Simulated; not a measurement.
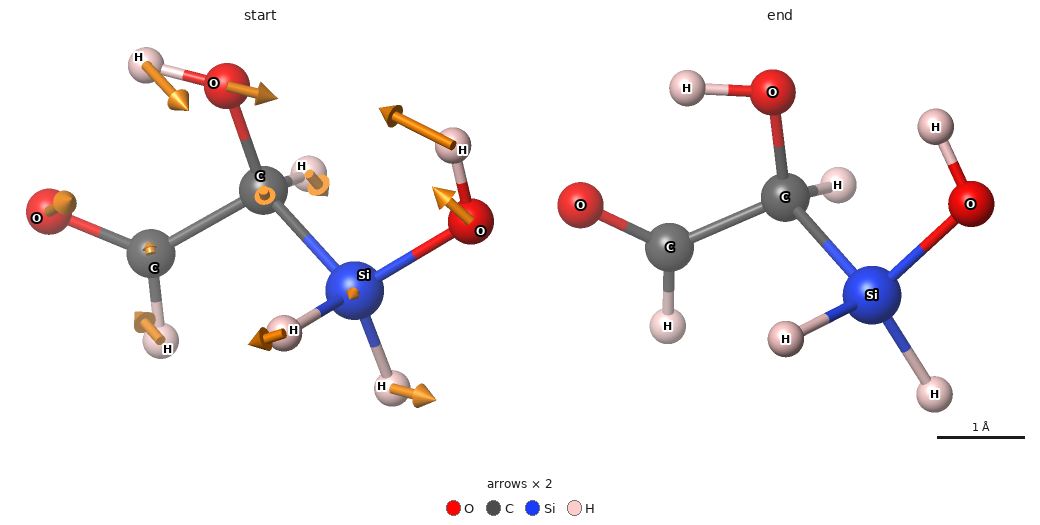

The structure of C2H6O3Si (coarse preliminary run) before (left) and after (right) a relaxation, at one scale. The orange arrows give the displacements, magnified 2 times.

Style: ball-and-stick. Shown at a tilt.

The start comes from a force field.

These are results of RKS PBE-D4/def2-SVP, not measurements. Settings: force threshold 0.03 eV/Å; at most 200 steps.

### Summarise the run.

Over 11 accepted moves (12 points after the start) the energy falls by 14.0 kcal/mol. The largest force component goes from 3.6 to 0.021 eV/Å. The line search rejected the trial step at point 11 of the run, counted from 0. The atom that moves furthest after the best rigid fit is an H atom (0.55 Å). Largest moves by element: H 0.55 Å, O 0.40 Å, C 0.15 Å, Si 0.07 Å. Some distances before and after: C–H 1.031 → 1.116 Å, C–C 1.548 → 1.489 Å, H–Si 1.443 → 1.499 Å, C–Si 1.895 → 1.945 Å. Bond angles that change, for instance: O–C–Si 114.9° → 102.5°, C–O–H 112.4° → 102.8°, C–Si–O 111.6° → 103.2°. Among other motions, groups turn about C–O by about 25°.

The run behind this (12 atoms in its input) took 7 s of wall time on 4 threads of AMD EPYC 9R45. Command: `dft run in.yaml --threads 4 --pin off --events-out ev --progress --plain --max-ram 10444MiB`. The host was shared with other jobs. The program was a development build.
